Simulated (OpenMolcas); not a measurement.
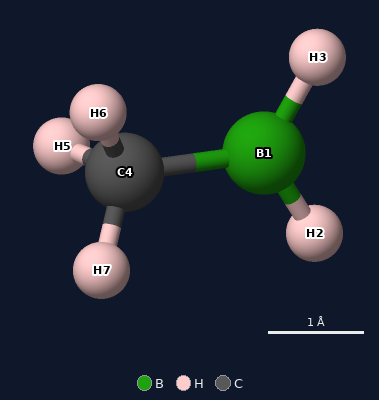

*The structure (ball-and-stick view, seen at a tilt; atoms are numbered from 1 in the order of the input).*

## CH5B: single-point calculation (part 1 of 2)

- system: CH5B
- method: NEVPT2/cc-pVDZ (OpenMolcas 26.06)

The geometry comes from this level: GFN2-xTB.

### Log
```
--- Start Module: gateway ---

                                              &GATEWAY

                       available to each process: 1.9 GB of memory, 1 thread

++    Symmetry information:
      ---------------------

                    Character Table for C1

                             E
                    a        1  x, y, xy, Rz, z, xz, Ry, yz, Rx, I
--

++    Basis set information:
      ----------------------

      Basis set label: B.CC-PVDZ.........

      Electronic valence basis set:
      ------------------
      Associated Effective Charge   5.000000 au
      Associated Actual Charge      5.000000 au
      Nuclear Model: Point charge

      Shell  nPrim  nBasis  Cartesian Spherical Contaminant
         s       9       3        X
         p       4       2        X
         d       1       1                 X

      Basis set label: H.CC-PVDZ.........

      Electronic valence basis set:
      ------------------
      Associated Effective Charge   1.000000 au
      Associated Actual Charge      1.000000 au
      Nuclear Model: Point charge

      Shell  nPrim  nBasis  Cartesian Spherical Contaminant
         s       4       2        X
         p       1       1        X

      Basis set label: C.CC-PVDZ.........

      Electronic valence basis set:
      ------------------
      Associated Effective Charge   6.000000 au
      Associated Actual Charge      6.000000 au
      Nuclear Model: Point charge

      Shell  nPrim  nBasis  Cartesian Spherical Contaminant
         s       9       3        X
         p       4       2        X
         d       1       1                 X

      Basis set label: H.CC-PVDZ.........

      Electronic valence basis set:
      ------------------
      Associated Effective Charge   1.000000 au
      Associated Actual Charge      1.000000 au
      Nuclear Model: Point charge

      Shell  nPrim  nBasis  Cartesian Spherical Contaminant
         s       4       2        X
         p       1       1        X
--

++    Molecular structure info:
      -------------------------

                    ************************************************
                    **** Cartesian Coordinates / bohr, angstrom ****
                    ************************************************

     Center  Label                x              y              z                     x              y              z
        1      B1               0.840626       1.476065       0.011830              0.444840       0.781100       0.006260
        2      H2               3.051794       1.478371       0.016989              1.614940       0.782320       0.008990
        3      H3              -0.245060       3.397917      -0.116010             -0.129680       1.798100      -0.061390
        4      C4              -0.637140      -1.084646       0.075060             -0.337160      -0.573970       0.039720
        5      H5              -0.766473      -1.756274      -1.872983             -0.405600      -0.929380      -0.991140
        6      H6              -2.566796      -0.937795       0.766284             -1.358290      -0.496260       0.405500
        7      H7               0.323049      -2.573637       1.118812              0.170950      -1.361910       0.592050

                    ***************************************
                    *    InterNuclear Distances / bohr    *
                    ***************************************

               1 B1            2 H2            3 H3            4 C4            5 H5            6 H6
    1 B1       0.000000
    2 H2       2.211176        0.000000
    3 H3       2.211011        3.817275        0.000000
    4 C4       2.957200        4.492289        4.503732        0.000000
    5 H5       4.072260        5.349213        5.470329        2.064626        0.000000
    6 H6       4.243401        6.161807        4.996729        2.054976        3.298000        0.000000
    7 H7       4.230057        5.007877        6.124295        2.056326        3.287245        3.339380

               7 H7
    7 H7       0.000000

                    *******************************************
                    *    InterNuclear Distances / angstrom    *
                    *******************************************

               1 B1            2 H2            3 H3            4 C4            5 H5            6 H6
    1 B1       0.000000
    2 H2       1.170104        0.000000
    3 H3       1.170017        2.020015        0.000000
    4 C4       1.564883        2.377217        2.383272        0.000000
    5 H5       2.154947        2.830682        2.894774        1.092553        0.000000
    6 H6       2.245511        3.260688        2.644155        1.087447        1.745226        0.000000
    7 H7       2.238450        2.650054        3.240837        1.088161        1.739535        1.767124

               7 H7
    7 H7       0.000000

                    **************************************
                    *    Valence Bond Angles / degree    *
                    **************************************
                          Atom centers                 Phi
                      2 H2       1 B1       3 H3       119.36
                      2 H2       1 B1       4 C4       120.04
                      3 H3       1 B1       4 C4       120.57
                      1 B1       4 C4       5 H5       107.03
                      1 B1       4 C4       6 H6       114.49
                      1 B1       4 C4       7 H7       113.86
                      5 H5       4 C4       6 H6       106.37
                      5 H5       4 C4       7 H7       105.82
                      6 H6       4 C4       7 H7       108.63

           ***************************************************************
           *              Valence Dihedral Angles / degree               *
           ***************************************************************
                    Atom centers                       Phi1     Phi2     Theta
           2 H2       1 B1       4 C4       5 H5        120.04   107.03   -84.36
           2 H2       1 B1       4 C4       6 H6        120.04   114.49   158.04
           2 H2       1 B1       4 C4       7 H7        120.04   113.86    32.21
           3 H3       1 B1       4 C4       5 H5        120.57   107.03    93.38
           3 H3       1 B1       4 C4       6 H6        120.57   114.49   -24.22
           3 H3       1 B1       4 C4       7 H7        120.57   113.86  -150.05
--

            Nuclear Potential Energy             31.93101259 au

--- Stop Module: gateway /rc=_RC_ALL_IS_WELL_ ---

--- Start Module: seward ---

                                              &SEWARD

                       available to each process: 1.9 GB of memory, 1 thread

               SEWARD will generate:
                  Multipole Moment integrals up to order  2
                  Kinetic Energy integrals
                  Nuclear Attraction integrals (point charge)
                  One-Electron Hamiltonian integrals
                  Velocity integrals
                  Orbital angular momentum around (  0.0501   0.1013   0.0336 )
                  Velocity quadrupole around (  0.0501   0.1013   0.0336 )
                  Two-Electron Repulsion integrals

                   Integrals are discarded if absolute value <: 1.00E-14
                   Integral cutoff threshold is set to       <: 1.00E-16

            Nuclear Potential Energy             31.93101259 au

      Basis set specifications :
      Symmetry species         a
      Basis functions           53

--- Stop Module: seward /rc=_RC_ALL_IS_WELL_ ---

--- Start Module: rasscf ---

                                              &RASSCF

                       available to each process: 1.9 GB of memory, 1 thread

      Header of the ONEINT file:
      --------------------------

      OrdInt status: non-squared

      Cartesian coordinates in angstrom:
      -----------------------------------------------------
      No.  Label        X            Y            Z
      -----------------------------------------------------
       1   B1         0.44484000   0.78110000   0.00626000
       2   H2         1.61494000   0.78232000   0.00899000
       3   H3        -0.12968000   1.79810000  -0.06139000
       4   C4        -0.33716000  -0.57397000   0.03972000
       5   H5        -0.40560000  -0.92938000  -0.99114000
       6   H6        -1.35829000  -0.49626000   0.40550000
       7   H7         0.17095000  -1.36191000   0.59205000
      -----------------------------------------------------
      Nuclear repulsion energy =   31.93101259

++    Wave function specifications:
      -----------------------------

      Number of closed shell electrons          10
      Number of electrons in active shells       6
      Max number of holes in RAS1 space          0
      Max nr of electrons in RAS3 space          0
      Number of inactive orbitals                5
      Number of active orbitals                  5
      Number of secondary orbitals              43
      Spin quantum number                      0.0
      State symmetry                             1
--

++    Orbital specifications:
      -----------------------

      Symmetry species                           1
                                                 a
      Frozen orbitals                            0
      Inactive orbitals                          5
      Active orbitals                            5
      RAS1 orbitals                              0
      RAS2 orbitals                              5
      RAS3 orbitals                              0
      Secondary orbitals                        43
      Deleted orbitals                           0
      Number of basis functions                 53
--

++    CI expansion specifications:
      ----------------------------

      Number of CSFs                            50
      Number of spin combinations               55
      Number of determinants                   100
      Number of root(s) required                 1
      Root chosen for geometry opt.              1
      CI root used                               1

      highest root included in the CI            1
      max. size of the explicit Hamiltonian     50
--

++    Optimization specifications:
      ----------------------------

      RASSCF algorithm: Conventional
      Maximum number of macro iterations       200
      Maximum number of SX iterations          100
      Threshold for RASSCF energy            1.000E-08
      Threshold for max MO rotation          1.000E-01
      Threshold for max BLB element          1.000E-04
      Level shift parameter                  5.000E-01
      Make Quasi-Newton update
--

      The MO-coefficients are taken from the file:
      step2.RasOrb
      Title: RASSCF average (pseudo-natural) orbitals

      Total molecular charge    0.00
```

The OpenMolcas run behind this (7 atoms in its input) took 2.4 s of wall time on one thread of Arm Neoverse V1. Launch command: `pymolcas step18.input > step18.log`. The host was shared with other jobs.
